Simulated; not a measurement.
C$_{3}$H$_{5}$ClO$_{2}$: several calculations on one system

### Relaxation

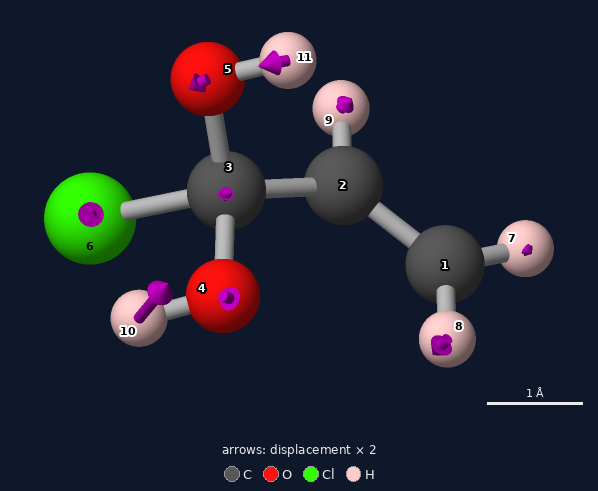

A relaxation of C₃H₅ClO₂. The starting structure is drawn; purple arrows show the displacements, magnified 2 times. The two geometries are superimposed by the best rigid fit.

The picture is a ball-and-stick view, seen at a tilt.

The run was meant to prepare an end point of a later path (hydrogen shift) calculation, from a guessed geometry; whether the relaxed structure still is that end point isn't judged here.

Level of theory: RKS B3LYP-D4/def2-SVP.

The input:
```yaml
crystal:
  periodic: [false, false, false]
  atoms:
    - { symbol: C, position_ang: [-0.4407, -1.6141, -0.5425] }
    - { symbol: C, position_ang: [-0.3546, -0.6533, 0.4137] }
    - { symbol: C, position_ang: [0.3025, 0.6766, 0.2964] }
    - { symbol: O, position_ang: [0.9477, 0.904, -0.9707] }
    - { symbol: O, position_ang: [-0.5821, 1.6962, 0.5563] }
    - { symbol: Cl, position_ang: [1.6591, 0.795, 1.4702] }
    - { symbol: H, position_ang: [-0.9801, -2.5025, -0.3628] }
    - { symbol: H, position_ang: [-0.0462, -1.393, -1.5571] }
    - { symbol: H, position_ang: [-0.7724, -0.8531, 1.4338] }
    - { symbol: H, position_ang: [1.6857, 1.3922, -0.7453] }
    - { symbol: H, position_ang: [-1.3536, 1.495, 0.0284] }
basis:
  gaussian: { orbitals: def2-SVP }
hamiltonian:
  xc: b3lyp
  dispersion: d4
relax:
  f_tol: 0.02
  max_steps: 50
```

Command:
```bash
dft run input.yaml --threads 2 --pin off --max-ram 3072MiB --backend cpu --events-out ev --progress --plain --runs-dir out
```

Atoms of which element are displaced furthest, and by how much?

Answer. Hydrogen: up to 0.44 Å, against 0.18 Å for chlorine.

Describe the change and its energy.

Answer. The largest move after the best rigid fit is that of H10, 0.44 Å. By element the largest moves are H 0.44 Å, Cl 0.18 Å, O 0.16 Å, C 0.07 Å. Some distances before and after: C3–O4 1.440 → 1.372 Å, O4–H10 0.913 → 0.969 Å, C3–Cl6 1.798 → 1.848 Å, C1–H7 1.055 → 1.093 Å. Among the angles between lasting bonds that change: O4–C3–Cl6 103.1° → 109.9°, O5–C3–Cl6 108.3° → 103.6°, C3–O4–H10 103.3° → 107.5°. Among other motions, groups turn about C3–O4 by about 35°. The energy falls by 9.50 kcal/mol in 11 accepted moves (14 points after the start). Largest force component: 3.5 eV/Å at the start, 0.0052 eV/Å at the end. The line search rejected the trial steps at points 7, 9, 12 of the run, counted from 0. Cost: 37 s on 2 threads of Intel(R) Xeon(R) Platinum 8488C (Sapphire Rapids) (shared host), peak memory 0.28 GiB.

### Relaxation

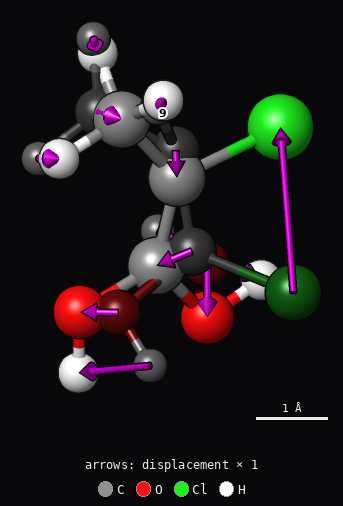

This is a relaxation of C3H5ClO2. The starting structure is drawn faded, the final one solid; purple arrows show the displacements, at their true length. The two geometries are superimposed by the best rigid fit.

A ball-and-stick model, seen from a free direction.

The run was meant to prepare an end point of a later path (hydrogen shift) calculation, from a guessed geometry; whether the relaxed structure still is that end point isn't judged here.

The calculation used RKS B3LYP-D4/def2-SVP. Set-up: no spin polarisation; force threshold 0.02 eV/Å; at most 50 steps.

> Which element moves most?

Chlorine: up to 2.67 Å, against 1.72 Å for hydrogen.

> What happened in the run?

The Cl atom moves most after the best rigid fit: 2.67 Å. Largest moves by element: Cl 2.67 Å, H 1.72 Å, O 0.85 Å, C 0.55 Å. Some distances before and after: Cl–O 2.545 → 3.946 Å, C–Cl 2.696 → 1.773 Å, C–Cl 1.798 → 2.662 Å, C–H 1.455 → 2.158 Å. New bonds form, among them: C–Cl (2.70 → 1.77 Å). Bonds break, among them: C–Cl (1.80 → 2.66 Å). Among the angles between lasting bonds that change: C–C–H 72.0° → 111.7°, H–C–H 85.9° → 107.4°, C–C–O 111.3° → 125.7°. Over 24 accepted moves (26 points after the start) the energy falls by 104.6 kcal/mol. Largest force component: 3.5 eV/Å at the start, 0.017 eV/Å at the end. The line search rejected the trial steps at points 21, 23 of the run, counted from 0. The forces were under the threshold at step 24 (counted from 0), but the run went on from there.

### Path

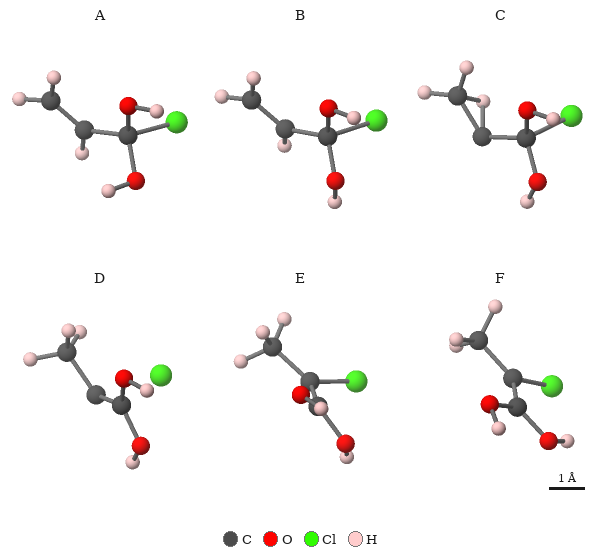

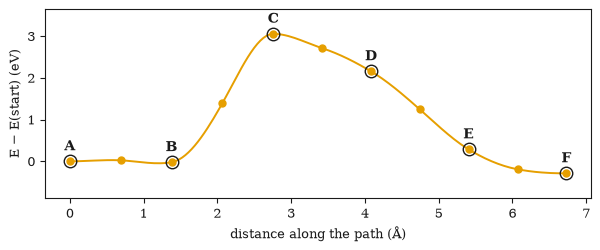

NEB run on C$_{3}$H$_{5}$ClO$_{2}$. Images are numbered from 0 (start) to 10 (end). Frames A to F are images 0, 2, 4, 6, 8, 10. A ball-and-stick model, seen from a free direction.

Method: RKS B3LYP-D4/def2-SVP. Settings: 9 movable images; climbing image; force threshold 0.03 eV/Å; iteration limit 51; starting path through a guess of the saddle point.

Q: Describe the mechanism and the energy profile.

A: The highest point, image 4, lies 3.06 eV above the start and 3.35 eV above the end; the end is at −0.29 eV relative to the start. The path has more than one stage, and so few images may leave a stage unresolved. Breaking: C–H (1.09 → 2.16 Å), C–Cl (1.85 → 2.66 Å). Forming: C–H (2.13 → 1.10 Å), C–Cl (2.72 → 1.77 Å). The band converged in 18 iterations. The largest component of the band force went from 57 to 0.027 eV/Å. The climbing image converged on the top of the path. Its vibrational analysis gives one imaginary mode (897i cm⁻¹), as a transition state must have.
